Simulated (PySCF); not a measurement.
Excited-state calculation, with input and output: C5H9NO

C5H9NO, computed with TDDFT X3LYP/def2-SVPD, vertical, gas phase, core orbitals frozen in the response (PySCF 2.14.0).

The geometry comes from this level: GFN2-xTB. It belongs to a series of runs on one base structure; here: X3LYP/def2-SVPD; 12 states.

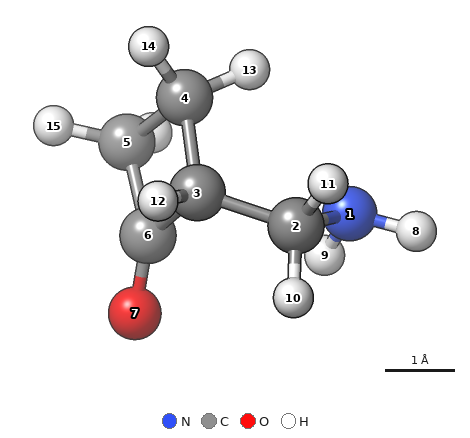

Fig. 1: The input geometry (ball-and-stick view, seen at a tilt; atoms are numbered from 1 in the order of the input).

## Input file
```
{"job": {"kind": "uv", "xc": "X3LYP", "basis": "def2-SVPD", "nstates": 12, "ntriplets": 0, "tda": false}, "charge": 0, "multiplicity": 1}
N     -1.455986     0.292348    -1.195992
C     -1.497694    -0.373246     0.096141
C     -0.097873    -0.406020     0.707970
C      1.057946    -0.873651    -0.201481
C      1.798117     0.453638     0.043158
C      0.596449     0.941380     0.818375
O      0.281632     1.996776     1.289000
H     -2.368278     0.263867    -1.637058
H     -1.203176     1.268142    -1.073198
H     -2.178081     0.108790     0.817783
H     -1.843608    -1.398336    -0.068439
H     -0.139983    -0.920860     1.669839
H      0.735165    -0.997936    -1.231143
H      1.578049    -1.766821     0.134747
H      2.693417     0.375645     0.657901
H      2.036306     1.045230    -0.839014
```

The first line tells a small driver script what to run in PySCF; the rest is the geometry in Å.

Run as:
```bash
OMP_NUM_THREADS=1 python <driver script> task.json out
```

## What the program printed
```
coarse grid: 13160 points
cycle   1  E = -325.3218597800  dE =  9.566e-01  |g| = 8.123e-01  |ddm| = 6.110e+00
cycle   2  E = -324.9112079739  dE =  4.107e-01  |g| = 1.655e+00  |ddm| = 3.448e+00
cycle   3  E = -325.4508716920  dE = -5.397e-01  |g| = 2.234e-01  |ddm| = 2.321e+00
cycle   4  E = -325.4616159218  dE = -1.074e-02  |g| = 7.234e-02  |ddm| = 4.497e-01
cycle   5  E = -325.4627163662  dE = -1.100e-03  |g| = 1.688e-02  |ddm| = 1.495e-01
cycle   6  E = -325.4627756367  dE = -5.927e-05  |g| = 5.546e-03  |ddm| = 3.872e-02
cycle   7  E = -325.4627820150  dE = -6.378e-06  |g| = 9.945e-04  |ddm| = 1.268e-02
final grid: 126592 points
cycle   8  E = -325.5256800658  dE = -4.791e-05  |g| = 6.997e-03  |ddm| = 1.802e-01
cycle   9  E = -325.5256563144  dE =  2.375e-05  |g| = 1.278e-02  |ddm| = 2.724e-02
cycle  10  E = -325.5256907787  dE = -3.446e-05  |g| = 2.047e-03  |ddm| = 1.665e-02
cycle  11  E = -325.5256916142  dE = -8.355e-07  |g| = 2.092e-04  |ddm| = 2.465e-03
cycle  12  E = -325.5256916218  dE = -7.605e-09  |g| = 1.002e-04  |ddm| = 7.304e-04
cycle  13  E = -325.5256916239  dE = -2.114e-09  |g| = 2.883e-05  |ddm| = 2.559e-04
cycle  14  E = -325.5256916241  dE = -1.796e-10  |g| = 5.540e-06  |ddm| = 8.038e-05
```

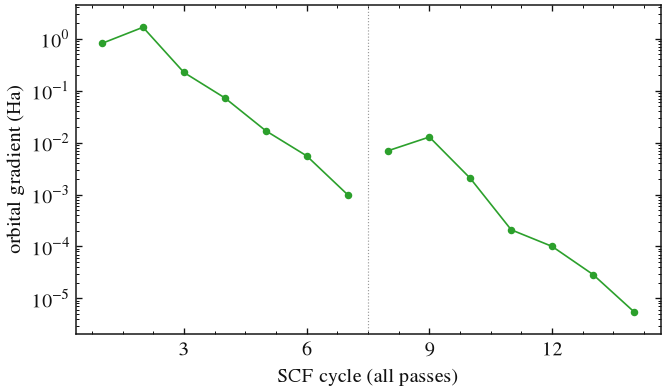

Fig. 2: Convergence of the self-consistent field: orbital gradient against the SCF cycle. The dotted line marks the change from a coarse to the final integration grid. The first 7 cycles use a coarse grid, the final grid takes over at cycle 8, and the field converges after 14 cycles in all.

```
converged SCF energy = -325.5256916241

Static polarisability (au): isotropic 68.724, principal 61.328 70.638 74.204

Singlet excitations
state   eV       nm        f      main configurations
  1   4.1425    299.3   0.00012   H->L 0.60, H-1->L 0.38
  2   5.0132    247.3   0.00063   H-1->L 0.61, H->L 0.39
  3   6.2414    198.6   0.01136   H-1->L+1 0.46, H->L+1 0.45
  4   6.4663    191.7   0.01553   H->L+1 0.49, H-1->L+1 0.46
  5   6.9938    177.3   0.00791   H->L+2 0.42, H-2->L 0.32, H-3->L 0.14
  6   7.0115    176.8   0.02171   H->L+3 0.32, H-2->L 0.30, H->L+2 0.27
  7   7.0258    176.5   0.01105   H->L+3 0.33, H-1->L+2 0.24, H-2->L 0.14
  8   7.0896    174.9   0.00558   H-1->L+3 0.30, H-1->L+2 0.28, H->L+3 0.27
  9   7.1043    174.5   0.00422   H-1->L+3 0.43, H-1->L+2 0.37, H->L+2 0.10
 10   7.2773    170.4   0.00268   H->L+4 0.74, H-1->L+4 0.15
 11   7.3414    168.9   0.00383   H-4->L 0.94
 12   7.3873    167.8   0.01810   H-1->L+4 0.78, H->L+4 0.16
```

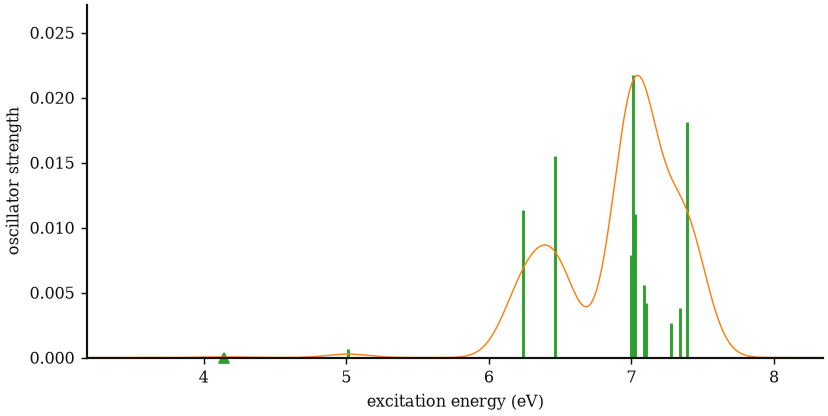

Fig. 3: Computed excitations as sticks (degenerate states added up, dark ones marked on the axis), with a Gaussian envelope of 0.35 eV full width at half maximum, scaled to the tallest. Of the 12 states the lowest lies at 4.14 eV (f = 0.000); the strongest line is at 7.01 eV, or 177 nm (f = 0.022).

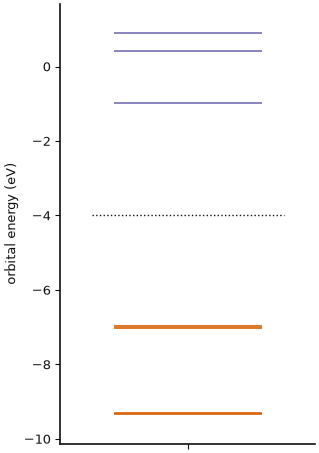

Fig. 4: Orbital energies near the frontier; the dotted line parts filled from empty levels, and levels within 0.02 eV of each other stand side by side. Highest filled −6.98 eV, lowest empty −0.97 eV, 6.01 eV apart.

## Results in brief

- outcome: converged
- total energy: −325.525692 hartree
- HOMO: −6.98 eV
- LUMO: −0.97 eV
- dipole moment: 2.32 D
- mean polarisability: 68.72 a.u.
- lowest excitation: 4.14 eV
- hardware: 1 CPU thread, shared host
- wall time: 36 s
- peak memory: 0.86 GiB

Settings chosen away from the usual ones: X3LYP/def2-SVPD; 12 states.

Hardware: one thread of Arm Neoverse V1. The machine was shared with other jobs.
